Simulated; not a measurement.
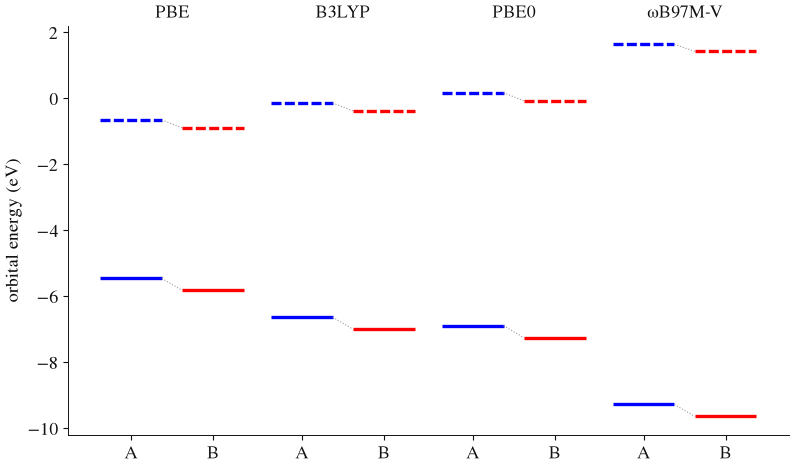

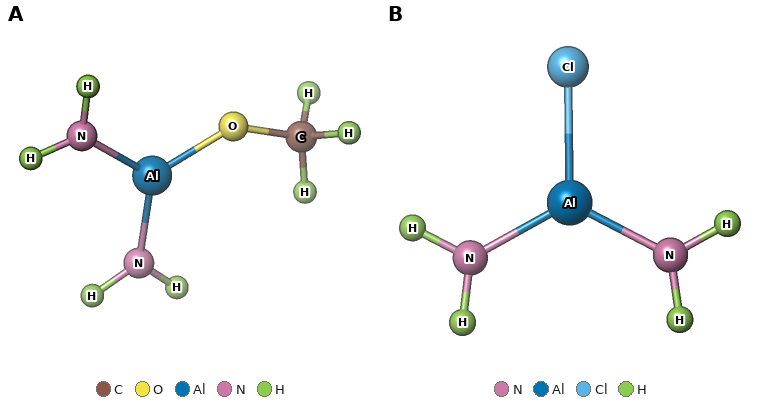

One change: A, CH₇AlN₂O (SMILES C[O][Al]([NH2])[NH2]), becomes B, AlN₂H₄Cl (SMILES [NH2][Al]([NH2])[Cl]). CH₃O (bound through O) on Al is replaced by Cl. HOMO (solid) and LUMO (dashed) computed in def2-TZVPP at PBE0-D4/def2-TZVP geometries, both minima by their frequencies, gas phase. Empty levels above zero depend strongly on the basis.

> What does the change do to HOMO and LUMO?

PBE: the HOMO falls by 0.36 eV, the LUMO falls by 0.24 eV, and the separation goes from 4.80 to 4.93 eV. B3LYP: the HOMO falls by 0.37 eV, the LUMO falls by 0.24 eV, and the separation goes from 6.49 to 6.62 eV. PBE0: the HOMO falls by 0.37 eV, the LUMO falls by 0.25 eV, and the separation goes from 7.06 to 7.18 eV. ωB97M-V: the HOMO falls by 0.36 eV, the LUMO falls by 0.21 eV, and the separation goes from 10.92 to 11.07 eV.

> Do the functionals agree on the effect?

They agree on the direction for both levels; the HOMO shift lies between −0.37 and −0.36 eV and the LUMO shift between −0.25 and −0.21 eV, while the separations themselves differ by up to 6.1 eV between functionals.

Note: one conformer of each flexible molecule.
